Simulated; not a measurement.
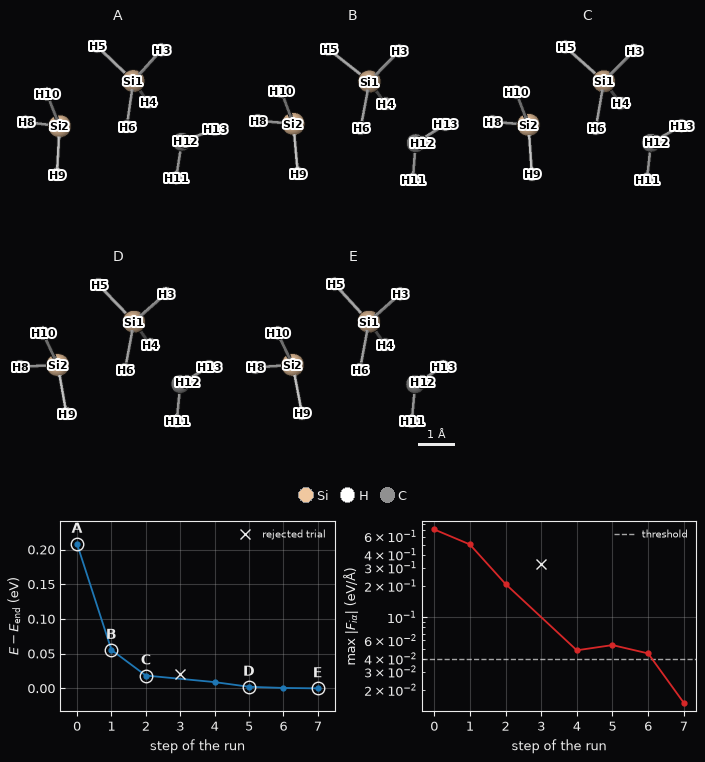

Frames of a constrained relaxation of CH₁₀Si₂, marked on the history of the run. The picture is a ball-and-stick view, seen at a tilt.

The reaction that was planned forms Si1–C7, Si2–H6 and breaks Si1–Si2, H6–C7 (atoms numbered from 1 in input order).

Method: RKS PBE0-D4/def2-SVP. Set-up: held fixed: the distance between atoms 1 (Si) and 7 (C), the distance between atoms 2 (Si) and 6 (H), the distance between atoms 1 (Si) and 2 (Si), the distance between atoms 6 (H) and 7 (C), counting from 1; force threshold 0.04 eV/Å; at most 150 steps.

> Describe the path.

The atom that moves furthest after the best rigid fit is an H atom (0.29 Å). Largest moves by element: H 0.29 Å, Si 0.10 Å, C 0.06 Å. Near-neighbour distances that change, for instance: H–Si 1.600 → 1.661 Å, H–Si 1.456 → 1.495 Å, H–Si 1.505 → 1.526 Å, C–H 1.087 → 1.100 Å. Bond angles that change, for instance: H–Si–H 100.0° → 102.5°, H–Si–H 101.7° → 99.2°, H–Si–H 126.9° → 124.4°. After 6 accepted moves (7 points after the start) the energy has fallen by 0.208 eV. Largest force component left free by the constraints: 0.7 eV/Å at the start, 0.015 eV/Å at the end. The line search rejected the trial step at point 3 of the run, counted from 0. From step 0 to 1: an H atom moves most (0.19 Å), energy −0.153 eV. From step 1 to 2: an H atom moves most (0.09 Å), energy −0.037 eV. From step 2 to 5: an H atom moves most (0.14 Å), energy −0.016 eV. From step 5 to 7: an H atom moves most (0.04 Å), energy −0.002 eV.

```json
{"step": "0", "E − E(0), eV": "0.0000", "largest force component, eV/Å": "0.7020", "note": ""}
{"step": "1", "E − E(0), eV": "-0.1529", "largest force component, eV/Å": "0.5033", "note": ""}
{"step": "2", "E − E(0), eV": "-0.1898", "largest force component, eV/Å": "0.2098", "note": ""}
{"step": "3", "E − E(0), eV": "-0.1875", "largest force component, eV/Å": "0.3293", "note": "rejected"}
{"step": "4", "E − E(0), eV": "-0.1993", "largest force component, eV/Å": "0.0483", "note": ""}
{"step": "5", "E − E(0), eV": "-0.2060", "largest force component, eV/Å": "0.0542", "note": ""}
{"step": "6", "E − E(0), eV": "-0.2077", "largest force component, eV/Å": "0.0451", "note": ""}
{"step": "7", "E − E(0), eV": "-0.2083", "largest force component, eV/Å": "0.0151", "note": ""}
```

Cost: the PBE0-D4/def2-SVP run behind this (13 atoms in its input) needed 15 s of wall time on 4 threads of AMD EPYC 7R43. The command was `dft run in.yaml --threads 4 --pin off --events-out ev --progress --plain --max-ram 9574MiB`. The host was shared with other jobs. The program was a development build.
